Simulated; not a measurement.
# VH5: one candidate of a structure search, part 3 of 4

Aim: relax a trial structure of VH5 and see where it ends.

DFT PBE, scalar-relativistic, plane waves, PAW. Earlier steps stand in the parts before.

### 6 A loose first relaxation (after the kick)

Contents of input.yaml:

```yaml
crystal:
  lattice:
    - [3.1628552225, 0.0, 0.0]
    - [-1.3575960163, 2.9538027965, 0.0]
    - [-1.2470534346, -0.6309325118, 6.7962038374]
  atoms:
    - { symbol: V, position: [0.932646068, 0.974022598, 0.7414961655] }
    - { symbol: V, position: [0.7437538598, 0.3928732424, 0.064510574] }
    - { symbol: H, position: [0.1896165377, 0.3530651611, 0.9508139648] }
    - { symbol: H, position: [0.5106035286, 0.0369744081, 0.5620705375] }
    - { symbol: H, position: [0.2144907118, 0.8417746386, 0.9999494437] }
    - { symbol: H, position: [0.7562542386, 0.9654781049, 0.4993560747] }
    - { symbol: H, position: [0.6522536636, 0.8262103145, 0.9319209822] }
    - { symbol: H, position: [0.7605667253, 0.3888805868, 0.3212298351] }
    - { symbol: H, position: [0.2206915243, 0.5611979235, 0.6694345605] }
    - { symbol: H, position: [0.8918600629, 0.9458868775, 0.1845997189] }
    - { symbol: H, position: [0.6309958863, 0.3064745945, 0.7979590096] }
    - { symbol: H, position: [0.4962671932, 0.4071615501, 0.2766591336] }
basis:
  ecutwfc: 420
kpoints:
  mp_grid: { grid: [6, 6, 4] }
hamiltonian:
  xc: pbe
scf:
  occupations: { method: gaussian, width: 0.1 }
  lower_state_search: "off"
output:
  forces: true
  stress: true
  eigenvalues: true
relax:
  adjacent_minimum: "off"
  f_tol: 0.04
  max_steps: 70
  cell: { stress_tol: 0.4 }
```

Launch:

```bash
dft run input.yaml --threads 1 --pin off --max-ram 2560MiB --backend cpu --events-out ev --progress --plain --runs-dir out
```

Standard output:

```text
Warning: RAYON_NUM_THREADS=1 ignored (pool sized by the plan → 1); use --threads N
Engine: dft, x86_64-unknown-linux-gnu
Pseudopotentials: kind: paw
Pseudopotential: V, paw, valence charge 13, recommended cutoff 420 eV (normal), V.paw
Pseudopotential: H, paw, valence charge 1, recommended cutoff 420 eV (normal), H.paw
Functional definition: PBE
  parameter kappa = 0.804
  parameter beta = 0.06672455060314922
  exchange = pbe_x(kappa = kappa, mu = beta*pi^2/3)
  correlation = pbe_c(beta = beta)
Crystal: 12 atoms, lattice volume = 63.493 Å³
Basis set: ecut = 420 eV, 1243 PW (Γ), exchange–correlation on 48×48×96 points (8 copies of the dense FFT grid, shifted against one another)
Bands: 30, of which v1, the nominal top of the filled ones, is band 18 counted from 1 (17 counted from 0)
Symmetry: 1 space group operations
Space group: P1 (ITA 1), of the structure as read, at distance tolerance 4.0e-5 Å
k-points: 76 of 144 (time reversal used)
Non-local potential: V, projectors of the file, l = 0: 3, l = 1: 2, l = 2: 3, l = 3: 1
Non-local potential: H, projectors of the file, l = 0: 2, l = 1: 1
PAW form: soft (Blöchl's): semilocal exchange-correlation on the pseudo side does not see the compensation charge
PAW one-centre angular grid: V, 590 points (default); XC on 64 Gauss nodes
PAW one-centre angular grid: H, 110 points (default); XC on 64 Gauss nodes
Initial density: superposition of atomic densities (neutral atoms: chi_scale 0, normalization atom), corrected by the library's trained network
Initial wavefunctions: pseudopotential atomic-orbital guess
Functional: x = pbe(κ = 0.804, μ = 0.2195149727645171), c = pbe(β = 0.06672455060314922)
SCF iter   1: F=—  HF=-5980.838027 eV  |F-HF|=—  |Δ(HF+E_count)|=         —  Δρ=2.08e-2  dr2=3.17e-1  ethr=1.77e-3  ⟨swp⟩=5.4  Hψ=9317  notcnv=0  defer=106
preconditioner: auto → Kerker (q_TF=auto, 2.482 Å⁻¹)  [metal: Δε(μ)=0.048 eV  Ē_g=9.140 eV  σ=0.100 eV  W_gap=0.25  n_scr=18 (ndim 8)  ℏωp=20.8 eV  f_vac=0.003  D(μ)=2.76/eV (n_scr^D=28)]
SCF iter   2: F=—  HF=-5980.780829 eV  |F-HF|=—  |Δ(HF+E_count)|=   5.72e-2  Δρ=1.09e-2  dr2=1.42e-1  ethr=8.80e-4  ⟨swp⟩=2.0  Hψ=3333  notcnv=0  defer=133
SCF iter   3: F=—  HF=-5980.749322 eV  |F-HF|=—  |Δ(HF+E_count)|=   3.15e-2  Δρ=1.95e-3  dr2=1.32e-2  ethr=3.94e-4  ⟨swp⟩=2.6  Hψ=3077  notcnv=0  defer=133
SCF iter   4: F=—  HF=-5980.746978 eV  |F-HF|=—  |Δ(HF+E_count)|=   2.34e-3  Δρ=7.30e-4  dr2=1.15e-3  ethr=3.65e-5  ⟨swp⟩=1.6  Hψ=2440  notcnv=0  defer=164
SCF iter   5: F=—  HF=-5980.746872 eV  |F-HF|=—  |Δ(HF+E_count)|=   1.06e-4  Δρ=2.48e-4  dr2=8.52e-5  ethr=3.19e-6  ⟨swp⟩=1.8  Hψ=2539  notcnv=0  defer=187
SCF iter   6: F=—  HF=-5980.746883 eV  |F-HF|=—  |Δ(HF+E_count)|=   1.15e-5  Δρ=9.21e-5  dr2=7.57e-6  ethr=2.37e-7  ⟨swp⟩=2.3  Hψ=2760  notcnv=0  defer=254
SCF iter   7: F=—  HF=-5980.746887 eV  |F-HF|=—  |Δ(HF+E_count)|=   3.45e-6  Δρ=2.57e-5  dr2=6.70e-7  ethr=2.10e-8  ⟨swp⟩=2.0  Hψ=2709  notcnv=0  defer=258
SCF iter   8: F=-5980.746887 eV  HF=-5980.746887 eV  |F-HF|=1.83e-8  |Δ(HF+E_count)|=   4.01e-7  Δρ=7.33e-6  dr2=4.23e-8  ethr=2.78e-10  ⟨swp⟩=9.0  Hψ=8779  notcnv=0
SCF 1 converged in 8 iterations: F = -5980.746887 eV  dr2 = 4.23e-8
relax step   1: F+E_penalty+E_count = -5980.74688725 eV  Δ(F+E_penalty+E_count) = +0.000e0 eV  max|allowed force component| = 6.542e-1 eV/Å  Δτ_max = 0.0000 Å  P = +4.328 GPa  Ω = 63.493 Å³  (8 SCF iters, dr2 threshold 1.00e-7 eV, accepted)
Crystal: 12 atoms, lattice volume = 66.828 Å³
Basis set: ecut = 420 eV, 1307 PW (Γ), exchange–correlation on 48×48×96 points (8 copies of the dense FFT grid, shifted against one another)
Initial density: handed on by an earlier stage of this run
Initial wavefunctions: those handed on with the density
iter 1 solved again at ethr=3.23e-4 eV; its pass at ethr=3.10e-3 eV (dr2=1.16e-1 eV) is discarded
SCF iter   1: F=—  HF=-5981.042686 eV  |F-HF|=—  |Δ(HF+E_count)|=         —  Δρ=1.53e-2  dr2=1.17e-1  ethr=3.23e-4  ⟨swp⟩=1.2  Hψ=11362  notcnv=0
preconditioner: auto → LDOS  [metal: Δε(μ)=0.018 eV  Ē_g=8.917 eV  σ=0.100 eV  W_gap=0.10  n_scr=18 (ndim 8)  ℏωp=20.3 eV  f_vac=0.036  D(μ)=2.74/eV (n_scr^D=28)  β→1.0]
SCF iter   2: F=—  HF=-5981.042344 eV  |F-HF|=—  |Δ(HF+E_count)|=   3.42e-4  Δρ=9.25e-3  dr2=6.05e-2  ethr=3.23e-4  ⟨swp⟩=2.0  Hψ=3917  notcnv=0
SCF iter   3: F=—  HF=-5981.029466 eV  |F-HF|=—  |Δ(HF+E_count)|=   1.29e-2  Δρ=2.79e-3  dr2=5.38e-3  ethr=1.68e-4  ⟨swp⟩=2.7  Hψ=4240  notcnv=0  defer=36
SCF iter   4: F=—  HF=-5981.028389 eV  |F-HF|=—  |Δ(HF+E_count)|=   1.08e-3  Δρ=4.58e-4  dr2=1.60e-4  ethr=1.50e-5  ⟨swp⟩=2.4  Hψ=3326  notcnv=0  defer=36
SCF iter   5: F=—  HF=-5981.028464 eV  |F-HF|=—  |Δ(HF+E_count)|=   7.52e-5  Δρ=1.09e-4  dr2=7.06e-6  ethr=4.43e-7  ⟨swp⟩=2.3  Hψ=2640  notcnv=0  defer=36
SCF iter   6: F=-5981.028467 eV  HF=-5981.028467 eV  |F-HF|=1.87e-7  |Δ(HF+E_count)|=   2.98e-6  Δρ=3.09e-5  dr2=7.63e-7  ethr=3.33e-9  ⟨swp⟩=7.8  Hψ=9388  notcnv=0
SCF 2 converged in 6 iterations: F = -5981.028467 eV  dr2 = 7.63e-7
relax step   2: F+E_penalty+E_count = -5981.02846679 eV  Δ(F+E_penalty+E_count) = -2.816e-1 eV  max|allowed force component| = 7.831e-1 eV/Å  Δτ_max = 0.0917 Å  P = +1.032 GPa  Ω = 66.828 Å³  energy of the carried Pulay correction = -7.485e-3 eV  (6 SCF iters, dr2 threshold 1.20e-6 eV, accepted)
Crystal: 12 atoms, lattice volume = 69.097 Å³
Basis set: ecut = 420 eV, 1363 PW (Γ), exchange–correlation on 48×48×96 points (8 copies of the dense FFT grid, shifted against one another)
iter 1 solved again at ethr=7.88e-4 eV; its pass at ethr=3.10e-3 eV (dr2=2.84e-1 eV) is discarded
SCF iter   1: F=—  HF=-5981.204245 eV  |F-HF|=—  |Δ(HF+E_count)|=         —  Δρ=2.33e-2  dr2=2.84e-1  ethr=7.88e-4  ⟨swp⟩=1.8  Hψ=11460  notcnv=0
preconditioner: auto → LDOS  [metal: Δε(μ)=0.040 eV  Ē_g=9.054 eV  σ=0.100 eV  W_gap=0.22  n_scr=18 (ndim 8)  ℏωp=20.0 eV  f_vac=0.049  D(μ)=2.94/eV (n_scr^D=30)  β→1.0]
SCF iter   2: F=—  HF=-5981.166925 eV  |F-HF|=—  |Δ(HF+E_count)|=   3.73e-2  Δρ=7.03e-3  dr2=3.69e-2  ethr=7.88e-4  ⟨swp⟩=2.0  Hψ=3919  notcnv=0
SCF iter   3: F=—  HF=-5981.160883 eV  |F-HF|=—  |Δ(HF+E_count)|=   6.04e-3  Δρ=1.93e-3  dr2=2.34e-3  ethr=1.03e-4  ⟨swp⟩=2.5  Hψ=3591  notcnv=0
SCF iter   4: F=—  HF=-5981.160461 eV  |F-HF|=—  |Δ(HF+E_count)|=   4.22e-4  Δρ=3.90e-4  dr2=8.15e-5  ethr=6.50e-6  ⟨swp⟩=1.9  Hψ=3137  notcnv=0
SCF iter   5: F=—  HF=-5981.160437 eV  |F-HF|=—  |Δ(HF+E_count)|=   2.48e-5  Δρ=1.21e-4  dr2=6.95e-6  ethr=2.27e-7  ⟨swp⟩=3.0  Hψ=3625  notcnv=0
SCF iter   6: F=-5981.160437 eV  HF=-5981.160438 eV  |F-HF|=9.63e-8  |Δ(HF+E_count)|=   9.75e-7  Δρ=2.99e-5  dr2=5.83e-7  ethr=3.33e-9  ⟨swp⟩=6.8  Hψ=9745  notcnv=0
SCF 3 converged in 6 iterations: F = -5981.160437 eV  dr2 = 5.83e-7
relax step   3: F+E_penalty+E_count = -5981.16043744 eV  Δ(F+E_penalty+E_count) = -1.320e-1 eV  max|allowed force component| = 2.398e0 eV/Å  Δτ_max = 0.1948 Å  P = +2.317 GPa  Ω = 69.097 Å³  energy of the carried Pulay correction = -1.236e-2 eV  (6 SCF iters, dr2 threshold 1.20e-6 eV, accepted)
[... from here on, the SCF cycles and remarks between the steps are left out ...]
relax step   4: F+E_penalty+E_count = -5981.40850626 eV  Δ(F+E_penalty+E_count) = -2.481e-1 eV  max|allowed force component| = 7.916e-1 eV/Å  Δτ_max = 0.2000 Å  P = +0.685 GPa  Ω = 70.625 Å³  energy of the carried Pulay correction = -1.555e-2 eV  (7 SCF iters, dr2 threshold 1.20e-6 eV, accepted)
relax step   5: F+E_penalty+E_count = -5981.46256150 eV  Δ(F+E_penalty+E_count) = -5.406e-2 eV  max|allowed force component| = 3.105e-1 eV/Å  Δτ_max = 0.2000 Å  P = -0.307 GPa  Ω = 72.453 Å³  energy of the carried Pulay correction = -1.928e-2 eV  (6 SCF iters, dr2 threshold 1.20e-6 eV, accepted)
relax step   6: F+E_penalty+E_count = -5981.44926934 eV  Δ(F+E_penalty+E_count) = +1.329e-2 eV  max|allowed force component| = 4.464e-1 eV/Å  Δτ_max = 0.2000 Å  P = -0.151 GPa  Ω = 72.292 Å³  energy of the carried Pulay correction = -1.896e-2 eV  (7 SCF iters, dr2 threshold 1.20e-6 eV, rejected (line search))
relax step   7: F+E_penalty+E_count = -5981.49442960 eV  Δ(F+E_penalty+E_count) = -3.187e-2 eV  max|allowed force component| = 6.899e-2 eV/Å  Δτ_max = 0.1000 Å  P = +0.062 GPa  Ω = 71.669 Å³  energy of the carried Pulay correction = -1.770e-2 eV  (8 SCF iters, accepted)
relax step   8: F+E_penalty+E_count = -5981.47652308 eV  Δ(F+E_penalty+E_count) = +1.791e-2 eV  max|allowed force component| = 9.412e-2 eV/Å  Δτ_max = 0.0801 Å  P = -1.084 GPa  Ω = 72.856 Å³  energy of the carried Pulay correction = -2.009e-2 eV  (6 SCF iters, dr2 threshold 1.20e-6 eV, rejected (line search))
relax step   9: F+E_penalty+E_count = -5981.49976480 eV  Δ(F+E_penalty+E_count) = -5.335e-3 eV  max|allowed force component| = 4.076e-2 eV/Å  Δτ_max = 0.0497 Å  P = +0.032 GPa  Ω = 71.778 Å³  energy of the carried Pulay correction = -1.792e-2 eV  (7 SCF iters, accepted)
relax step  10: F+E_penalty+E_count = -5981.50145380 eV  Δ(F+E_penalty+E_count) = -1.689e-3 eV  max|allowed force component| = 1.928e-2 eV/Å  Δτ_max = 0.0500 Å  P = -0.011 GPa  Ω = 71.757 Å³  energy of the carried Pulay correction = -1.787e-2 eV  (5 SCF iters, dr2 threshold 1.04e-7 eV, accepted)
relax step  11: F+E_penalty+E_count = -5981.55173357 eV  Δ(F+E_penalty+E_count) = -5.028e-2 eV  max|allowed force component| = 2.100e-2 eV/Å  Δτ_max = 0.0000 Å  P = +0.707 GPa  Ω = 71.757 Å³  stress off target by 1.54e0 GPa  SCF on the basis re-selected at this cell (its energy is not comparable with the rows above)  (7 SCF iters)
relax step  12: F+E_penalty+E_count = -5981.55934464 eV  Δ(F+E_penalty+E_count) = -7.611e-3 eV  max|allowed force component| = 2.338e-2 eV/Å  Δτ_max = 0.0519 Å  P = +0.497 GPa  Ω = 73.015 Å³  energy of the carried Pulay correction = -2.769e-3 eV  (6 SCF iters, dr2 threshold 1.20e-6 eV, accepted)
relax step  13: F+E_penalty+E_count = -5981.56147719 eV  Δ(F+E_penalty+E_count) = -2.133e-3 eV  max|allowed force component| = 1.591e-1 eV/Å  Δτ_max = 0.0762 Å  P = -0.112 GPa  Ω = 74.896 Å³  energy of the carried Pulay correction = -7.414e-3 eV  (6 SCF iters, dr2 threshold 1.20e-6 eV, accepted)
relax step  14: F+E_penalty+E_count = -5981.51970690 eV  Δ(F+E_penalty+E_count) = +4.177e-2 eV  max|allowed force component| = 1.207e0 eV/Å  Δτ_max = 0.1028 Å  P = +1.009 GPa  Ω = 77.432 Å³  energy of the carried Pulay correction = -1.464e-2 eV  (6 SCF iters, dr2 threshold 1.20e-6 eV, rejected (line search))
relax step  15: F+E_penalty+E_count = -5981.56204130 eV  Δ(F+E_penalty+E_count) = -5.641e-4 eV  max|allowed force component| = 5.760e-2 eV/Å  Δτ_max = 0.0441 Å  P = +0.232 GPa  Ω = 75.891 Å³  energy of the carried Pulay correction = -1.009e-2 eV  (7 SCF iters, accepted)
relax step  16: F+E_penalty+E_count = -5981.56048813 eV  Δ(F+E_penalty+E_count) = +1.553e-3 eV  max|allowed force component| = 4.719e-2 eV/Å  Δτ_max = 0.0222 Å  P = -0.011 GPa  Ω = 76.611 Å³  energy of the carried Pulay correction = -1.216e-2 eV  (6 SCF iters, dr2 threshold 4.06e-7 eV, accepted)
relax step  17: F+E_penalty+E_count = -5981.56043189 eV  Δ(F+E_penalty+E_count) = +5.624e-5 eV  max|allowed force component| = 3.190e-2 eV/Å  Δτ_max = 0.0148 Å  P = -0.101 GPa  Ω = 76.676 Å³  energy of the carried Pulay correction = -1.235e-2 eV  (5 SCF iters, dr2 threshold 1.39e-7 eV, accepted)
Basis set: ecut = 420 eV, 1521 PW (Γ), exchange–correlation on 48×48×120 points (8 copies of the dense FFT grid, shifted against one another)
iter 1 solved again at ethr=1.15e-7 eV; its pass at ethr=3.10e-3 eV (dr2=4.12e-5 eV) is discarded
SCF iter   1: F=—  HF=-5981.571556 eV  |F-HF|=—  |Δ(HF+E_count)|=         —  Δρ=5.85e-4  dr2=1.73e-5  ethr=1.15e-7  ⟨swp⟩=3.4  Hψ=15071  notcnv=0
preconditioner: auto → LDOS  [metal: Δε(μ)=0.006 eV  Ē_g=8.814 eV  σ=0.100 eV  W_gap=0.03  n_scr=20 (ndim 8)  ℏωp=19.0 eV  f_vac=0.136  D(μ)=3.28/eV (n_scr^D=30)  β→1.0]
SCF iter   2: F=—  HF=-5981.574850 eV  |F-HF|=—  |Δ(HF+E_count)|=   3.29e-3  Δρ=3.42e-5  dr2=1.63e-6  ethr=4.80e-8  ⟨swp⟩=2.0  Hψ=3031  notcnv=0
SCF iter   3: F=—  HF=-5981.574842 eV  |F-HF|=—  |Δ(HF+E_count)|=   7.73e-6  Δρ=1.44e-5  dr2=2.19e-7  ethr=4.53e-9  ⟨swp⟩=2.6  Hψ=2943  notcnv=0
SCF iter   4: F=—  HF=-5981.574842 eV  |F-HF|=—  |Δ(HF+E_count)|=   1.76e-8  Δρ=3.32e-6  dr2=9.93e-9  ethr=6.07e-10  ⟨swp⟩=2.4  Hψ=2764  notcnv=0
SCF iter   5: F=-5981.574842 eV  HF=-5981.574842 eV  |F-HF|=1.37e-9  |Δ(HF+E_count)|=   1.15e-9  Δρ=1.50e-6  dr2=1.68e-9  ethr=2.13e-11  ⟨swp⟩=4.8  Hψ=6738  notcnv=0
SCF 18 converged in 5 iterations: F = -5981.574842 eV  dr2 = 1.68e-9
relax step  18: F+E_penalty+E_count = -5981.57484236 eV  Δ(F+E_penalty+E_count) = -1.441e-2 eV  max|allowed force component| = 3.061e-2 eV/Å  Δτ_max = 0.0000 Å  P = -0.101 GPa  Ω = 76.676 Å³  stress off target by 2.40e-1 GPa  SCF on the basis re-selected at this cell (its energy is not comparable with the rows above)  (5 SCF iters)
basis re-selected at this cell: Δ(F+E_penalty+E_count) = -1.441e-2 eV, ΔP = -0.000 GPa vs the last step (what re-selecting the basis moved, of the pressure what is left beyond the Pulay correction that the steps carried, after the strain that the cell walked since its last selection, with what the two solves' SCF thresholds leave and, on support functions, any second-order correction that the steps lacked; it is no measure of the basis error at this ecutwfc). The dense FFT grid was sized anew with the basis: this SCF ran on 24×24×60 points, the steps before it on 24×24×54, so part of this shift can come from that change (see relax.cell in the input reference). This SCF's stress stands 2.40e-1 GPa from its target on what of the cell is left free (relax.cell.stress_tol is 4.00e-1 GPa) and its largest allowed force component is 3.06e-2 eV/Å (relax.f_tol is 4.00e-2 eV/Å): within both
SCF converged after 5 iterations
Free energy (F): -5981.574842 eV
Harris-Foulkes:  -5981.574842 eV  (|F-HF|=1.37e-9)
Internal energy: -5981.558469 eV  (E = F + TS)
E sigma→0 (E₀):  -5981.566656 eV
Entropy (-TS):   -0.016373 eV (-1.364 meV/atom)
Fermi energy:    6.817806 eV
--- Per-component energies (eV) ---
  E_band       = -583.809396
  E_kinetic    = 814.212183
  E_local      = -5065.662158  (includes V_loc(G=0)·N_el)
  E_nonlocal   = -76.712205
  E_hartree    = 2298.977860
  E_xc         = -352.529768
  E_vxc        = -449.536329  (∫ρ·V_xc dr)
  E_paw        = -2231.799660  (= ΣΔE_a)
  E_vpaw       = -404.058121  (= ΣTr[D̂ρ^β])
  E_aug_tail   = -0.011533  (compensation charges beyond the density's cutoff)
  E_ewald      = -1368.033189
  E_smearing   = -0.016373  (= −TS)
  E_closure    = -0.000000  (closes the sum)
  Σ components = -5981.574842   (vs F -5981.574842, Δ=0.00e0)
--- Forces (eV/Å), atoms counted from 1 ---
  atom   1  V     -0.01889078    -0.00863724     0.03060971
  atom   2  V      0.00648030    -0.00117453    -0.01704590
  atom   3  H      0.00878109    -0.01213970    -0.00231521
  atom   4  H     -0.00464951    -0.00453926     0.00125262
  atom   5  H     -0.00734427     0.01084827    -0.00901889
  atom   6  H      0.00173513     0.00120981    -0.00372721
  atom   7  H      0.01196635     0.01053950    -0.01909347
  atom   8  H     -0.00637127    -0.00337301     0.00501264
  atom   9  H      0.00681685     0.00253707     0.00726684
  atom  10  H     -0.00650240    -0.00139609    -0.00106555
  atom  11  H      0.00169769     0.00351848     0.00375929
  atom  12  H      0.00628491     0.00260903     0.00437214
  max |Σ_I F_I| component: 7.03e-6 eV/Å
--- Stress (GPa, compression-positive) ---
       -0.168095      -0.005431       0.012842
       -0.005431      -0.238941       0.008331
        0.012842       0.008331       0.103243
  P = ⅓ Tr σ = -0.1013 GPa (-1.013 kbar)
--- Band table (eV; the first three rows and the last of 76) ---
  k-point 0: bands = ["-57.9870", "-57.7737", "-32.0561", "-31.8334", "-31.7362", "-31.7070", "-31.6631", "-31.4303", "-5.5778", "-3.3447", "-2.8341", "-0.7504", "2.7649", "3.8884", "4.1093", "5.3490", "5.6982", "6.1837", "6.8905", "7.3791", "7.4348", "7.6501", "8.1044", "9.7385", "11.7905", "12.8648", "13.3909", "14.6793", "14.7549", "15.3769"]
  k-point 1: bands = ["-57.9870", "-57.7737", "-32.0561", "-31.8334", "-31.7362", "-31.7070", "-31.6631", "-31.4303", "-5.5507", "-3.6143", "-2.5055", "-0.8333", "2.7615", "3.8885", "4.1174", "5.3435", "5.6986", "6.1783", "6.8909", "7.3457", "7.3769", "7.5003", "8.4612", "9.5048", "11.9975", "12.8462", "13.3971", "14.6534", "14.9530", "15.3900"]
  k-point 2: bands = ["-57.9870", "-57.7737", "-32.0561", "-31.8334", "-31.7362", "-31.7070", "-31.6631", "-31.4303", "-5.5216", "-3.7854", "-2.2599", "-0.9336", "2.7582", "3.8888", "4.1257", "5.3375", "5.6989", "6.1725", "6.8914", "7.2229", "7.3745", "7.4792", "8.9025", "9.1097", "12.1990", "12.8125", "13.4035", "14.6443", "15.1974", "15.4040"]
  k-point 75: bands = ["-57.9733", "-57.7621", "-32.0397", "-31.9036", "-31.8229", "-31.8024", "-31.6876", "-31.4543", "-2.3312", "-1.8793", "-1.5553", "-0.3440", "0.8696", "1.5580", "2.2812", "3.7571", "5.4011", "6.9090", "7.3558", "7.7246", "7.9072", "8.0239", "8.8849", "9.2269", "9.9134", "10.7028", "11.2642", "12.5065", "13.4351", "14.3255"]
--- Relaxed structure (16 steps of the walk, 13 accepted, 2 SCFs on fresh bases) ---
  F+E_penalty+E_count = -5981.57484236 eV   max|allowed force component| = 3.061e-2 eV/Å   (the final SCF, on the basis selected at the relaxed cell)
  cell:  # Å, volume = 76.6763 Å³
    - [3.3257298644306186, -0.05918917954638297, -0.06489677832215959]
    - [-1.4827838928399113, 2.828452964115045, -0.02068643816271783]
    - [-1.4389119595989892, -0.687081271575777, 8.268739806674983]
  atoms:
    - { symbol: V, position: [0.8915746344838562, 0.9877472986933955, 0.781327370681427] }
    - { symbol: V, position: [0.704520051783203, 0.39376534238178224, 0.05071658189858938] }
    - { symbol: H, position: [0.16625835381120985, 0.3832573992708752, 0.96956673738413] }
    - { symbol: H, position: [0.7330754363887912, 0.035561989434591545, 0.5582349676248751] }
    - { symbol: H, position: [0.16637171192720923, 0.8666442406456525, 0.9696160336120628] }
    - { symbol: H, position: [0.7269483198416855, 0.7787004593827734, 0.5584908650620246] }
    - { symbol: H, position: [0.612888905338421, 0.847991760358672, 0.9336750176497083] }
    - { symbol: H, position: [0.808597938275248, 0.44538971127181887, 0.2689021689511911] }
    - { symbol: H, position: [0.21850305629811823, 0.6513822555751303, 0.7251157056437062] }
    - { symbol: H, position: [0.8732754383936264, 0.9777843588591866, 0.15272170431513177] }
    - { symbol: H, position: [0.5870817991405118, 0.33544059791586, 0.7901406563266463] }
    - { symbol: H, position: [0.5109043544181193, 0.2963345862102616, 0.24149219095050678] }
```

It took 2.7 min on 1 thread of Intel Xeon Platinum 8488C (Sapphire Rapids), shared host; peak memory 0.49 GiB.

Relaxation path:

```csv
step,energy from step 1 (eV/cell),largest force component (eV/Å),pressure (GPa),volume (Å³)
1,0.0000,0.6542,4.33,63.49
2,-0.2816,0.7831,1.03,66.83
3,-0.4135,2.3981,2.32,69.10
4,-0.6616,0.7916,0.69,70.62
5,-0.7157,0.3105,-0.31,72.45
6,-0.7024,0.4464,-0.15,72.29
7,-0.7475,0.0690,0.06,71.67
8,-0.7296,0.0941,-1.08,72.86
9,-0.7529,0.0408,0.03,71.78
10,-0.7546,0.0193,-0.01,71.76
11,-0.8048,0.0210,0.71,71.76
12,-0.8125,0.0234,0.50,73.02
13,-0.8146,0.1591,-0.11,74.90
14,-0.7728,1.2070,1.01,77.43
15,-0.8152,0.0576,0.23,75.89
16,-0.8136,0.0472,-0.01,76.61
17,-0.8135,0.0319,-0.10,76.68
18,-0.8280,0.0306,-0.10,76.68
```

Step 1 is the start. Steps 11, 18 each repeat the geometry before them on a plane-wave basis chosen anew, so the energy can jump there without any move. Steps 6, 8, 14 were tried and not accepted.

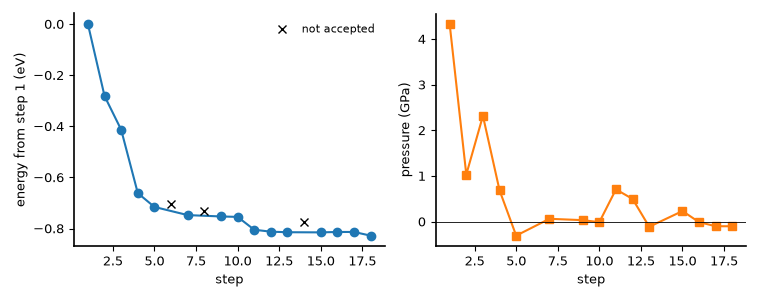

Energy and pressure along the relaxation.

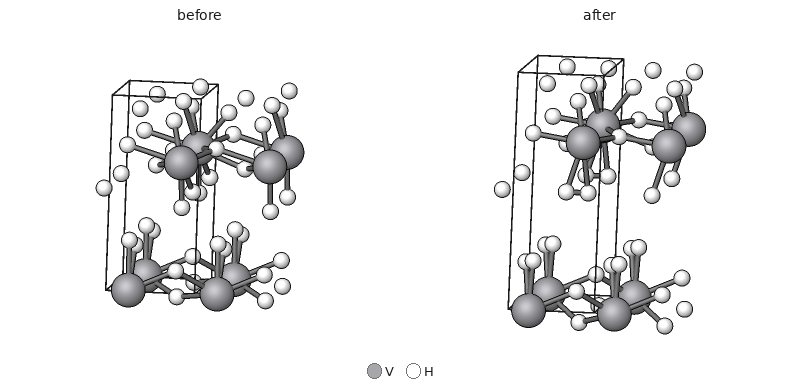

Before and after, at one scale.

|  | before | after | change |
| --- | --- | --- | --- |
| a (Å) | 3.163 | 3.327 | +5.2 % |
| b (Å) | 3.251 | 3.194 | -1.8 % |
| c (Å) | 6.938 | 8.421 | +21.4 % |
| α (°) | 90.43 | 89.96 | -0.5 % |
| β (°) | 100.35 | 100.87 | +0.5 % |
| γ (°) | 114.68 | 118.67 | +3.5 % |
| volume (Å³/atom) | 5.29 | 6.39 | +20.8 % |
| shortest distance (Å) | 0.864 | 0.811 | -6.2 % |
| space group (0.01 Å) | P1 | P1 | same |

The end holds layers, chains or molecules that no bond joins, and this functional has no dispersion term, so the space between them comes out too large.

(Continued in part 4 of 4.)
